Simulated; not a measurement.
System: Ir wire along [110], 14 atoms a period.

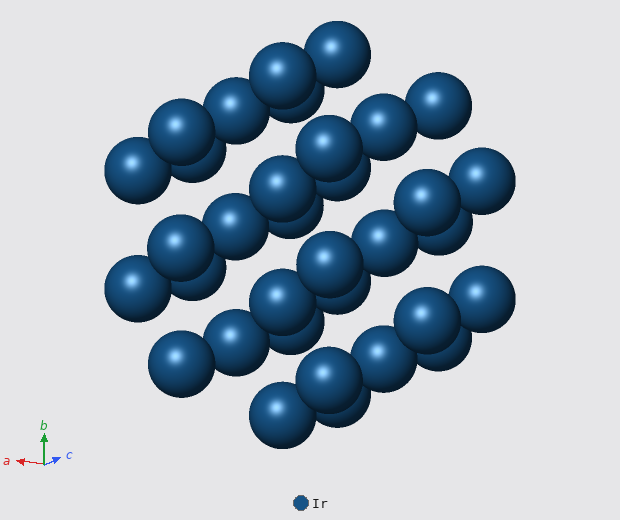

The structure (iridium blue). 1×1×2 cells are drawn. Some periodic images of atoms are drawn too.

The cell holds 14 atoms: 14 Ir. Cell: a = 14.540 Å, b = 15.010 Å, c = 2.665 Å, α = 90.0°, β = 90.0°, γ = 90.0°. Vacuum lies along a and b. The structure's axis is c.

```
Ir
1.0
    14.54000    0.00000    0.00000
     0.00000   15.01000    0.00000
     0.00000    0.00000    2.66537
Ir
14
Direct
  0.36837 0.31908 0.00000
  0.36687 0.49998 0.00000
  0.63163 0.31908 0.00000
  0.63313 0.49998 0.00000
  0.24175 0.40779 0.50000
  0.24175 0.59218 0.50000
  0.50000 0.23500 0.50000
  0.50000 0.41148 0.50000
  0.50000 0.58848 0.50000
  0.50000 0.76496 0.50000
  0.75825 0.40779 0.50000
  0.75825 0.59218 0.50000
  0.36837 0.68089 0.00000
  0.63163 0.68089 0.00000
```

Level of theory: DFT PBE, plane waves, PAW; bands of a perfect wire; PAW set soft_1. Run with cutoff 420 eV, 1×1×31 k-mesh, Fermi-Dirac occupations, smearing width 0.05 eV, PAW set soft 1. Spin-orbit coupling is left out.

Q: What does the calculation give for the electronic bands?

An even count of 238 valence electrons could fill 119 bands, but bands overlap in energy here, so the system is a metal. Of the bands kept, 15 cross the Fermi level on this path.

Electronic bands along the path, in eV, zero at the Fermi level; # counts the bands kept:

| point | #56 | #57 | #58 | #59 | #60 | #61 | #62 | #63 |
| --- | --- | --- | --- | --- | --- | --- | --- | --- |
| Γ | -0.19 | -0.18 | -0.14 | 0.07 | 0.19 | 0.20 | 0.23 | 0.29 |
| Z | 0.64 | 0.67 | 0.97 | 1.15 | 1.30 | 1.32 | 1.35 | 1.49 |

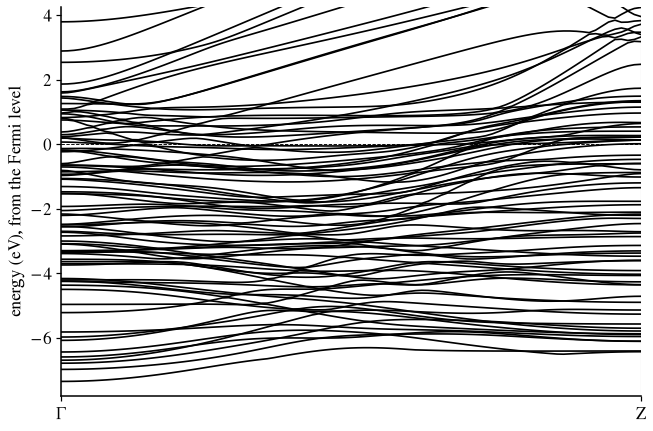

Electronic bands along the path.

The run (SCF, bands and DOS, PBE, Ir, 14 atoms, k-mesh 1×1×31, cutoff 420 eV) took 2.7 min on 4 threads of Arm Neoverse V1, shared host.

[Logs are printed without paths, hosts, clocks, repeated set-up lines and the standing remarks that a program may print on its own settings, such as how far it seeks lower states.]

[Hosts, paths, dates, database ids (printed as entryN), source tags and the programs' standing remarks are cut or masked in the printed files.]
